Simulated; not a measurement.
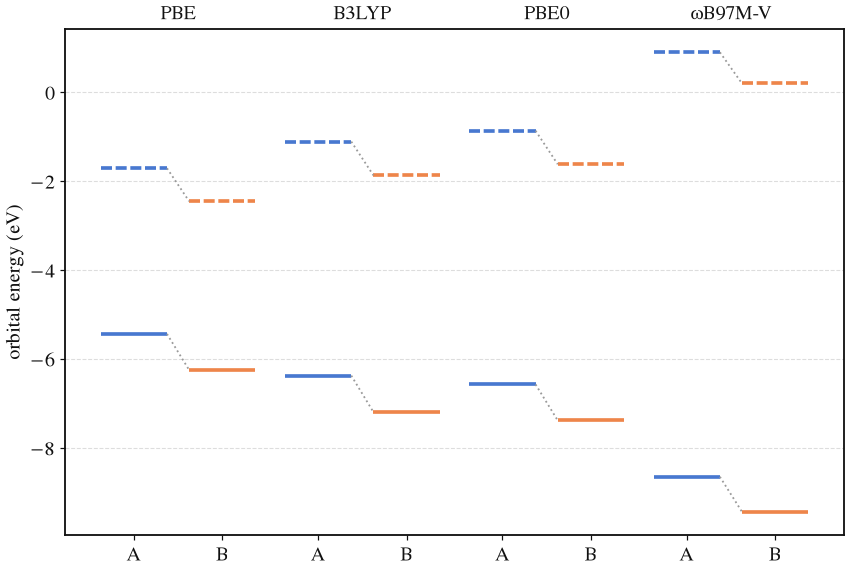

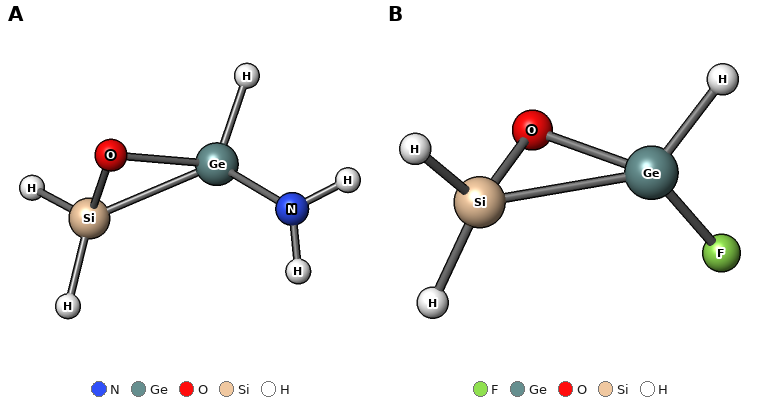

One change: A, GeSiNH₅O (SMILES [NH2][Ge@@H]1[O][SiH2]1), becomes B, GeSiH₃OF (SMILES [F][Ge@H]1[O][SiH2]1). NH₂ on Ge is replaced by F. HOMO (solid) and LUMO (dashed) computed in def2-TZVPP at PBE0-D4/def2-TZVP geometries, both minima by their frequencies, gas phase. Empty levels above zero depend strongly on the basis.

> What does the change do to HOMO and LUMO?

PBE: the HOMO falls by 0.81 eV, the LUMO falls by 0.74 eV, and the separation goes from 3.73 to 3.80 eV. B3LYP: the HOMO falls by 0.82 eV, the LUMO falls by 0.76 eV, and the separation goes from 5.26 to 5.33 eV. PBE0: the HOMO falls by 0.81 eV, the LUMO falls by 0.75 eV, and the separation goes from 5.71 to 5.76 eV. ωB97M-V: the HOMO falls by 0.79 eV, the LUMO falls by 0.70 eV, and the separation goes from 9.55 to 9.64 eV.

> Do the functionals agree on the effect?

They agree on the direction for both levels; the HOMO shift lies between −0.82 and −0.79 eV and the LUMO shift between −0.76 and −0.70 eV, while the separations themselves differ by up to 5.8 eV between functionals.
